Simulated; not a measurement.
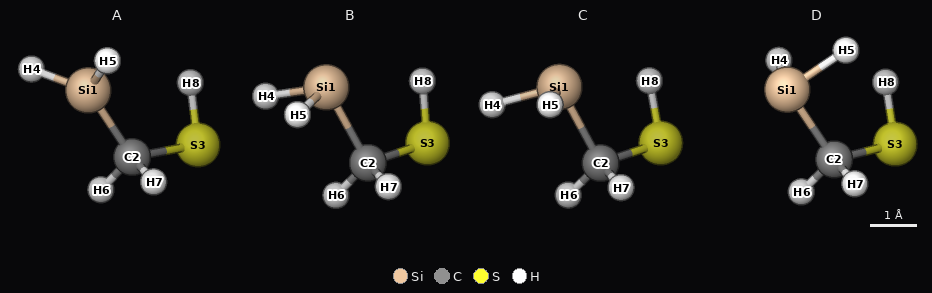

4 geometries from a converged minimum-energy path of CH$_{5}$SSi (charge −1), shuffled. A ball-and-stick model, seen at a tilt.

The calculation used RKS LDA/def2-SVP. Run with 7 movable images; climbing image; force threshold 0.05 eV/Å; iteration limit 60; starting path by image-dependent pair potential.

**Which frame is the top of the path?**

A. In order along the path, whose images run from 0 to 8: B (image 1, +0.01 eV), C (image 2, +0.03 eV), A (image 4, +1.33 eV), D (image 8, −0.01 eV). The motion is an umbrella inversion at Si1. No bond forms or breaks between the ends. Bond angles that change up to the highest image, for instance: H4–Si1–H5 92.6° → 119.9°, C2–Si1–H4 96.4° → 120.2°.

Limits of the set-up: the basis has no diffuse functions, which an anion needs.

Wall times: LDA/def2-SVP vibrational analysis, 43 s; LDA/def2-SVP path search (8 atoms), 1.7 min. They ran on one thread of Arm Neoverse V1. The times give a sense of scale, and aren't a controlled comparison. The hosts were shared, and the program was a development build.
